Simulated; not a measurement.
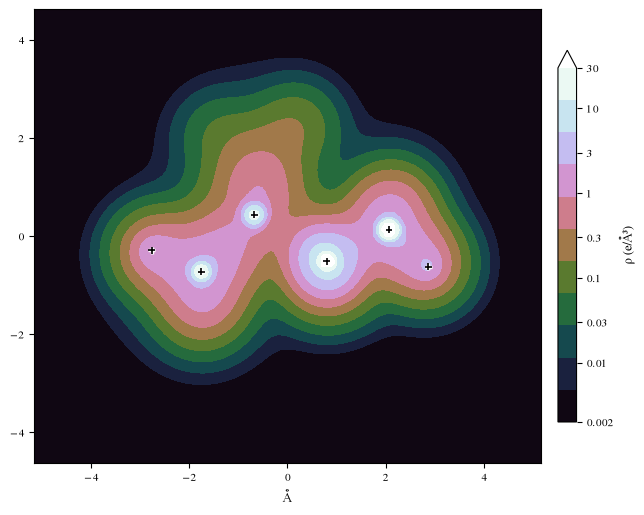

The total electron density on a plane through atoms (crosses mark nuclei in the plane).

Method: isolated molecule in a Gaussian basis; Kohn-Sham density functional theory, functional PBE0.

Candidates:
A. FH6NSi2Zn (SMILES [F][Zn][N]([SiH3])[SiH3])
B. C4H13BO
C. C4H4Sn (SMILES [CH][C][Sn-2][CH+][CH2+])

Which system is this?

Answer. Candidate B: C4H13BO on the plane of atoms O6, C1 and H7, which holds C, B, O and H. C–O (1.42 Å): ρ at the midpoint is about 2 e/Å³, with its minimum of 1.7 e/Å³ about 0.5 Å from C. C–B (1.61 Å): ρ at the midpoint is about 1.3 e/Å³.

Run times: 3 timed runs behind this (inputs of 9 to 19 atoms) took 9 to 12 s of wall time each, on 2 threads of AMD EPYC 7R43 (Zen 3) or Arm Neoverse V1. The hosts were shared, so the times are rough. The program was a development build.
